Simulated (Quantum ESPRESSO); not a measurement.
# Band gap under strain: 1T-MgF₂ monolayer

Runs of 1T-MgF₂ monolayer, by PBE in Quantum ESPRESSO; each point is a run of its own.

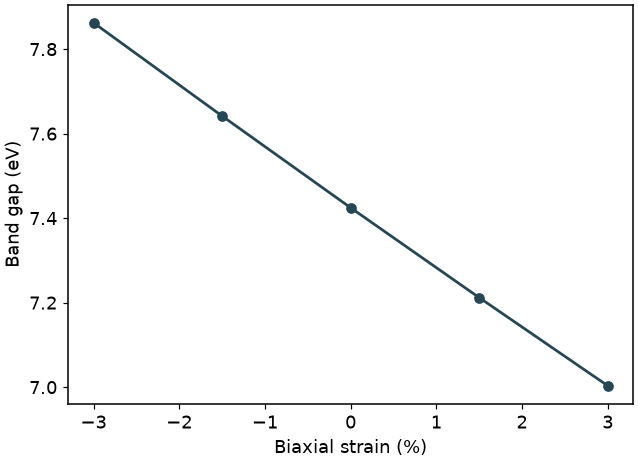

The gap is 7.42 eV in the starting cell, from which the strain counts, 7.86 eV at −3 % and 7.00 eV at +3 %. The gaps are taken between the mesh's k-points, so a finer mesh can make them a little smaller.

| Biaxial strain (%) | Band gap (eV) |
| --- | --- |
| −3 | 7.86 |
| −1.5 | 7.64 |
| 0 | 7.42 |
| 1.5 | 7.21 |
| 3 | 7.00 |

Unless a measurement is named, the values are calculated.

Cost of the run (Quantum ESPRESSO, whole script of 5 runs, PBE, MgF2, k-mesh 12×12×1, cutoff 40 Ry): 1.7 min of wall time on 2 MPI ranks of Arm Neoverse V2, shared host.

[This study's Quantum ESPRESSO runs used version 7.5.]
